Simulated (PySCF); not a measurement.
# C$_{5}$H$_{9}$FSi: what the fields show

The calculation's input:

```
{"job": {"kind": "uv", "xc": "PBE0", "basis": "def2-SVPD", "nstates": 8, "ntriplets": 3}, "charge": 0, "multiplicity": 1}
C      3.203436     0.363827     0.503856
C      2.326156    -0.384798     0.185128
C      1.269910    -1.304261    -0.174876
C     -0.066991    -0.870154     0.426510
F     -0.990169    -1.889584     0.190160
Si    -0.775996     0.761657    -0.313228
C     -2.478246     1.052648     0.463999
H      3.977279     1.019698     0.769976
H      1.182129    -1.351480    -1.263933
H      1.525129    -2.305434     0.189572
H      0.027057    -0.820189     1.518432
H     -0.884454     0.564717    -1.763029
H      0.173180     1.832148     0.002328
H     -3.123048     0.188266     0.329981
H     -2.970488     1.906943     0.009913
H     -2.402483     1.244939     1.530951
```

Launched as:

```sh
OMP_NUM_THREADS=1 python probes_run.py task.json out
```

Geometry: GFN2-xTB.

Computed with PBE0/def2-SVPD, SCF density, gas phase (PySCF).

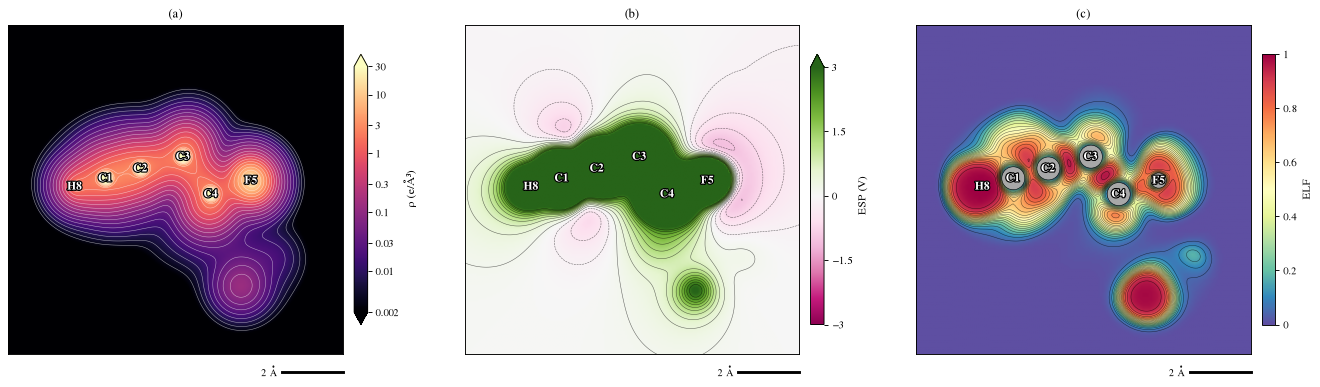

Figure 1. (a) electron density; (b) electrostatic potential; (c) ELF on the plane of atoms C2, C3 and C4. Grey discs cover the atomic cores in the ELF map.

### Read the bonding off the picture.

The section cuts through C, F and H sites.
C–C (1.20 Å): the density is about 2.7 e/Å³ at the midpoint; the ELF peaks at about 0.80 between the atoms (a short, multiple covalent bond).
C–F (1.40 Å): the density is about 2 e/Å³ at the midpoint, with its minimum of 1.5 e/Å³ about 0.5 Å from C; the ELF peaks at about 0.85 between the atoms (a shared but strongly polarised pair).
C–H (1.05 Å): the density is about 2.1 e/Å³ at the midpoint; the ELF climbs to about 1 towards the hydrogen, as it does in any bond to H; a covalent bond by its length.
The ELF also peaks beside F5, away from the bonds: lone-pair regions.
In this plane, outside the dense part of the molecule, the potential is most negative (−1.1 V) near F5.

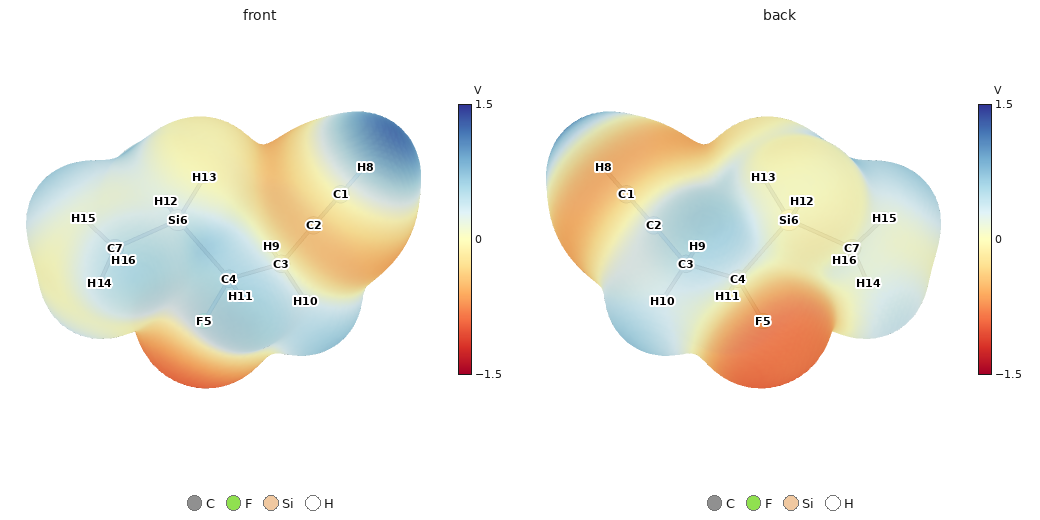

Figure 2. The molecular electrostatic potential painted on the density surface at 0.001 e/bohr³, seen from the front and from behind; red is negative and blue positive.

### Where is the surface potential most negative and most positive?

The most negative region (about −0.9 V) lies over F5, the most positive (about +1.2 V) over H8.

Timing: the TDDFT PBE0/def2-SVPD run behind this (16 atoms in its input) took 45 s of wall time on one thread of Arm Neoverse V2, with a peak memory of 0.87 GiB. The host was shared with other jobs.
